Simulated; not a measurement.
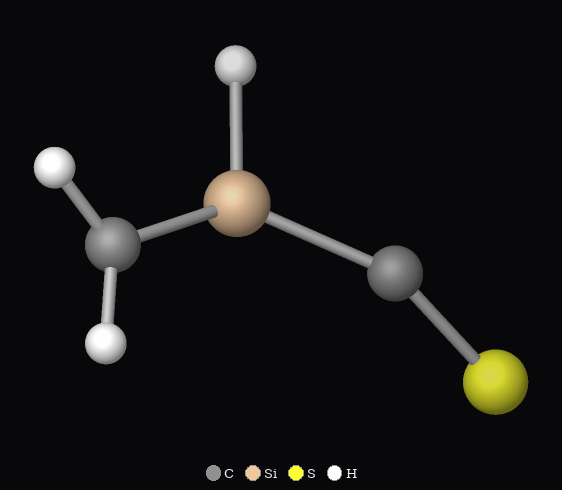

The picture comes from a calculation with the program.

Ball-and-stick drawing of a structure. Every bond is drawn as one stick, whatever its order.

Charge −1, singlet.

Description:

Formula C₂H₃SSi⁻. This geometry has C1 symmetry. Coordination, clear cases only: 1 C trigonal planar; 1 C bent.

Timing: the PBE0-D4/def2-TZVPD run behind this (7 atoms in its input) took 75 s of wall time on 2 threads of Arm Neoverse V1. The host was shared with other jobs. The program was a development build.
